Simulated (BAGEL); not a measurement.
# One shape, several levels: triplet AlH2O2F

Wanted: a comparison of 4 runs (UHF/STO-3G, ROHF/6-31G*, ROHF/def2-SVPD, UHF/def2-SVPD) of triplet AlH2O2F. 

The calculation is run with BAGEL 1.2.2.

## Step 1: The system as given

AlH2O2F has 6 atoms, charge 0, and is taken as a triplet. As SMILES of the parent species, `[OH][Al]([OH])[F]`. Geometry: relaxed at PBE0-D4/def2-TZVP. This is one conformer, not always the lowest. That shape belongs to the parent species and isn't relaxed for this state.

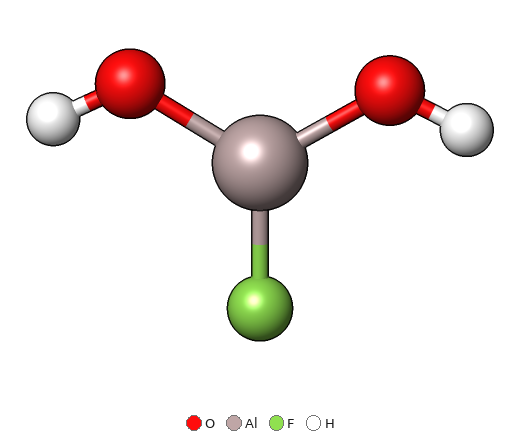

The structure, seen from a chosen angle (oxygen red, aluminium light grey, fluorine green, hydrogen white).

## Step 2: A single-point energy at UHF/STO-3G (density fitting with qzvpp-jkfit) (run 1)

job.json reads:

```json
{ "bagel" : [

{
  "title" : "molecule",
  "basis" : "sto-3g",
  "df_basis" : "qzvpp-jkfit",
  "angstrom" : true,
  "geometry" : [
    { "atom" : "O", "xyz" : [      -0.572600,       1.327600,      -0.678800 ] },
    { "atom" : "Al", "xyz" : [      -0.045500,      -0.145500,      -0.067500 ] },
    { "atom" : "O", "xyz" : [       1.058000,      -0.139600,       1.199000 ] },
    { "atom" : "F", "xyz" : [      -0.598500,      -1.564400,      -0.695900 ] },
    { "atom" : "H", "xyz" : [      -1.198300,       1.397500,      -1.397100 ] },
    { "atom" : "H", "xyz" : [       1.399100,      -0.939600,       1.594000 ] }
  ]
},

{
  "title" : "uhf",
  "nopen" : 2
},

{
  "title" : "print",
  "file" : "orbitals.molden",
  "orbitals" : true
}

]}
```

Started as:

```console
$ BAGEL_NUM_THREADS=1 BAGEL job.json > job.out
```

The program printed:

```text
* using 1 threads per process

  ===============================================================
  ===============================================================

  *** Geometry ***

  { "atom" : "O", "xyz" : [     -1.082057,      2.508800,     -1.282746 ] },
  { "atom" : "Al", "xyz" : [     -0.085983,     -0.274955,     -0.127557 ] },
  { "atom" : "O", "xyz" : [      1.999330,     -0.263806,      2.265782 ] },
  { "atom" : "F", "xyz" : [     -1.131001,     -2.956288,     -1.315060 ] },
  { "atom" : "H", "xyz" : [     -2.264459,      2.640892,     -2.640136 ] },
  { "atom" : "H", "xyz" : [      2.643916,     -1.775587,      3.012223 ] },

  Number of auxiliary basis functions:      395

  Since a DF basis is specified, we compute 2- and 3-index integrals:
    o Being stored without compression. Storage requirement is 0.002 GB

  Number of basis functions:       26
  Number of electrons      :       40

    * METHOD: MOLECULE                             0.08

  *** Open-shell HF ***

  === Nuclear Repulsion ===
   161.3601372237

      * DIIS with orbital gradients will be used.

  === UHF iteration (sto-3g) ===
      0       -485.55505950          0.03283698           0.02
      1       -485.64879343          0.00583894           0.02
      2       -485.65494662          0.00187231           0.02
      3       -485.65645905          0.00095177           0.02
      4       -485.65696330          0.00033087           0.02
      5       -485.65702504          0.00007550           0.02
      6       -485.65702814          0.00007653           0.02
      7       -485.65702917          0.00008638           0.02
      8       -485.65702555          0.00002287           0.02
      9       -485.65702585          0.00001851           0.02
[... 29 lines of this table left out ...]
     39       -485.65702603          0.00000007           0.02
     40       -485.65702603          0.00000003           0.02
     41       -485.65702603          0.00000001           0.02
     42       -485.65702603          0.00000001           0.02
    * SCF iteration converged.

    * S^2 (UHF) is 2.0707

    * Permanent dipole moment:
           (   -0.105694,    -0.303208,    -0.144569) a.u.

    * METHOD: UHF                                  0.83

    * METHOD: PRINT                                0.00

  ===============================================================
```

It took 1.1 s on 1 thread of Arm Neoverse V2, shared host.

## Step 3: A single-point energy at ROHF/6-31G(d) (density fitting with qzvpp-jkfit, spherical functions) (run 2)

job.json reads:

```json
{ "bagel": [

{
  "title": "molecule",
  "basis": "6-31gs.json",
  "df_basis": "qzvpp-jkfit",
  "angstrom": true,
  "geometry": [
    { "atom": "O", "xyz": [      -0.572600,       1.327600,      -0.678800 ] },
    { "atom": "Al", "xyz": [      -0.045500,      -0.145500,      -0.067500 ] },
    { "atom": "O", "xyz": [       1.058000,      -0.139600,       1.199000 ] },
    { "atom": "F", "xyz": [      -0.598500,      -1.564400,      -0.695900 ] },
    { "atom": "H", "xyz": [      -1.198300,       1.397500,      -1.397100 ] },
    { "atom": "H", "xyz": [       1.399100,      -0.939600,       1.594000 ] }
  ]
},

{
  "title": "rohf",
  "charge": 0,
  "nopen": 2
},

{
  "title": "print",
  "file": "orbitals.molden",
  "orbitals": true
}

]}
```

The basis set 6-31G* is read from a file made from the Basis Set Exchange's data (not shown).

Started as:

```console
$ BAGEL_NUM_THREADS=1 BAGEL job.json > job.out
```

The program printed:

```text
* using 1 threads per process

  ===============================================================
  ===============================================================

  *** Geometry ***

  { "atom" : "O", "xyz" : [     -1.082057,      2.508800,     -1.282746 ] },
  { "atom" : "Al", "xyz" : [     -0.085983,     -0.274955,     -0.127557 ] },
  { "atom" : "O", "xyz" : [      1.999330,     -0.263806,      2.265782 ] },
  { "atom" : "F", "xyz" : [     -1.131001,     -2.956288,     -1.315060 ] },
  { "atom" : "H", "xyz" : [     -2.264459,      2.640892,     -2.640136 ] },
  { "atom" : "H", "xyz" : [      2.643916,     -1.775587,      3.012223 ] },

  Number of auxiliary basis functions:      395

  Since a DF basis is specified, we compute 2- and 3-index integrals:
    o Being stored without compression. Storage requirement is 0.013 GB

  Number of basis functions:       64
  Number of electrons      :       40

    * METHOD: MOLECULE                             0.11

  *** Open-shell HF ***

  === Nuclear Repulsion ===
   161.3601372237

      * DIIS with orbital gradients will be used.

  === ROHF iteration (6-31gs.json) ===
      0       -491.82821844          0.05624873           0.05
      1       -492.01320795          0.03457542           0.05
      2       -492.06833282          0.02067897           0.05
      3       -492.10364558          0.00089252           0.05
      4       -492.10340657          0.00042039           0.05
      5       -492.10339378          0.00015244           0.05
      6       -492.10342904          0.00026873           0.05
      7       -492.10339901          0.00020020           0.05
      8       -492.10338539          0.00005819           0.05
      9       -492.10338872          0.00006059           0.05
[... 49 lines of this table left out ...]
     59       -492.10338625          0.00000002           0.05
     60       -492.10338625          0.00000001           0.05
     61       -492.10338625          0.00000001           0.05
     62       -492.10338625          0.00000001           0.05
    * SCF iteration converged.

    * S^2 (ROHF) is 2.0000

    * Permanent dipole moment:
           (   -0.132817,    -0.344944,    -0.154150) a.u.

    * METHOD: ROHF                                 3.21

    * METHOD: PRINT                                0.01

  ===============================================================
```

Wall time 3.6 s (1 thread of Arm Neoverse V2, shared host).

Run 3 isn't shown in full; the table further down has it.

## Step 4: A single-point energy at UHF/def2-SVPD (density fitting with qzvpp-jkfit) (run 4)

job.json reads:

```json
{ "bagel": [

{
  "title": "molecule",
  "basis": "def2-svpd.json",
  "df_basis": "qzvpp-jkfit",
  "angstrom": true,
  "geometry": [
    { "atom": "O", "xyz": [   -0.572600,    1.327600,   -0.678800 ] },
    { "atom": "Al", "xyz": [   -0.045500,   -0.145500,   -0.067500 ] },
    { "atom": "O", "xyz": [    1.058000,   -0.139600,    1.199000 ] },
    { "atom": "F", "xyz": [   -0.598500,   -1.564400,   -0.695900 ] },
    { "atom": "H", "xyz": [   -1.198300,    1.397500,   -1.397100 ] },
    { "atom": "H", "xyz": [    1.399100,   -0.939600,    1.594000 ] }
  ]
},
{ "title": "uhf", "nopen": 2 },
{ "title": "print", "file": "orbitals.molden", "orbitals": true }

]}
```

The basis set def2-SVPD is read from a file made from the Basis Set Exchange's data (not shown).

Started as:

```console
$ BAGEL_NUM_THREADS=1 BAGEL job.json > job.out
```

The program printed:

```text
* using 1 threads per process

  ===============================================================
  ===============================================================

  *** Geometry ***

  { "atom" : "O", "xyz" : [     -1.082057,      2.508800,     -1.282746 ] },
  { "atom" : "Al", "xyz" : [     -0.085983,     -0.274955,     -0.127557 ] },
  { "atom" : "O", "xyz" : [      1.999330,     -0.263806,      2.265782 ] },
  { "atom" : "F", "xyz" : [     -1.131001,     -2.956288,     -1.315060 ] },
  { "atom" : "H", "xyz" : [     -2.264459,      2.640892,     -2.640136 ] },
  { "atom" : "H", "xyz" : [      2.643916,     -1.775587,      3.012223 ] },

  Number of auxiliary basis functions:      395

  Since a DF basis is specified, we compute 2- and 3-index integrals:
    o Being stored without compression. Storage requirement is 0.038 GB

  Number of basis functions:      109
  Number of electrons      :       40

    * METHOD: MOLECULE                             0.14

  *** Open-shell HF ***

  === Nuclear Repulsion ===
   161.3601372237

      * DIIS with orbital gradients will be used.

  === UHF iteration (def2-svpd.json) ===
      0       -491.48738141          0.04600341           0.10
      1       -491.72902298          0.03540615           0.10
      2       -491.83423389          0.02057274           0.10
      3       -491.90269275          0.00134265           0.10
      4       -491.90407149          0.00061490           0.10
      5       -491.90438257          0.00021893           0.10
      6       -491.90453129          0.00012359           0.10
      7       -491.90456626          0.00013138           0.10
      8       -491.90456403          0.00013078           0.10
      9       -491.90456415          0.00013137           0.10
[... 23 lines of this table left out ...]
     33       -491.90454982          0.00000002           0.10
     34       -491.90454982          0.00000002           0.10
     35       -491.90454982          0.00000001           0.10
     36       -491.90454982          0.00000001           0.10
    * SCF iteration converged.

    * S^2 (UHF) is 2.0830

    * Permanent dipole moment:
           (   -0.226684,    -0.585890,    -0.260980) a.u.

    * METHOD: UHF                                  3.78

    * METHOD: PRINT                                0.02

  ===============================================================
```

Wall time 4.2 s (1 thread of Arm Neoverse V2, shared host); peak memory 0.12 GiB.

## Step 5: Overview of the runs

```
run                                                                level  energy (Eh)  dipole moment (D)   ⟨S²⟩  wall time
  1                        UHF/STO-3G (density fitting with qzvpp-jkfit)  -485.657026               0.90  2.071      1.1 s
  2  ROHF/6-31G* (density fitting with qzvpp-jkfit, spherical functions)  -492.103386               1.02  2.000      3.6 s
  3                    ROHF/def2-SVPD (density fitting with qzvpp-jkfit)  -491.887164               1.60  2.000      4.2 s
  4                     UHF/def2-SVPD (density fitting with qzvpp-jkfit)  -491.904550               1.73  2.083      4.2 s
```

## Step 6: Results

| quantity | value |
| --- | --- |
| run 4: total energy | -491.90455 Eh |
| run 4: dipole moment | 1.73 D |
| run 4: ⟨S²⟩ | 2.083 |

What this shows: The dipole moment (its size) runs from 0.90 D (UHF/STO-3G) to 1.73 D (UHF/def2-SVPD). In run 1 the basis is minimal, so the values are rough. All runs together took 13 s, the longest 4.2 s.
